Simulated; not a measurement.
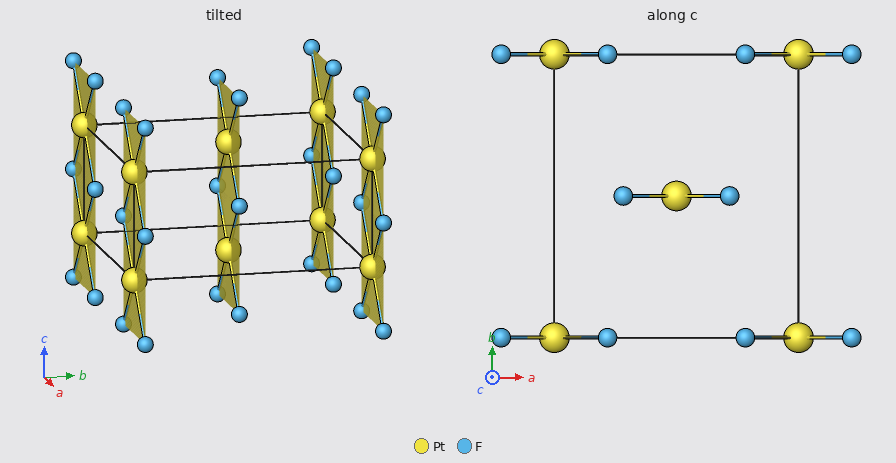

Structure drawing (polyhedral), viewed slightly off an axis and along the c axis. The edges of the conventional unit cell are marked. A few atoms beyond the faces are included.

PtF₂, space group Cmmm (No. 65), a = 5.914 Å, b = 6.865 Å, c = 3.112 Å, α = 90.00°, β = 90.00°, γ = 90.00°. The model was built from a random cell made by a generator, so it need not be a real form of the compound. Earlier steps of the study, as a rule a relaxation of our own, may have changed the cell and positions, so they can lie some per cent off the listed ones. It went into a calculation with the program.

This one geometry was computed with an electronic-structure code (DFT, plane waves, PAW) at three levels of theory: PBEsol, HSE06 and PBE.

Which level gives the highest pressure at this volume, and what does that say about its equilibrium volume?

Answer. Highest: PBE (0.0 GPa), which points to the largest equilibrium volume. Lowest, with the smallest volume: PBEsol (-3.1 GPa) and HSE06 (-2.7 GPa). Levels within 0.5 GPa of each other can't be told apart.

How does the band gap change with the level of theory?

Answer. PBEsol: a gap of 1.19 eV, indirect; PBE: a gap of 1.27 eV, indirect; HSE06: a gap of 3.43 eV, indirect.

Collect the results in a table.

Answer.
| level | cutoff (eV) | k-mesh of the run's cell | gap (eV) | pressure (GPa) |
| --- | --- | --- | --- | --- |
| PBEsol | 420 | 6×6×10 | 1.19 | -3.1 |
| HSE06 | 420 | 6×6×8 | 3.43 | -2.7 |
| PBE | 420 | 6×6×10 | 1.27 | 0.0 |

Gaps are taken on the k-mesh, the band path or extra points of each run.

Wall-clock times with 3 atoms in the input: PBE single point, 26 s; PBEsol single point, 26 s; HSE06 single point, 9.2 min. They ran on one thread of AMD EPYC 9R14 (Zen 4). Launch command: `dft run input.yaml --threads 1 --pin off --max-ram 2560MiB --backend cpu --events-out ev --progress --plain --runs-dir out`. The times give a sense of scale, and aren't a controlled comparison. The hosts were shared with other jobs. The program was a development build.
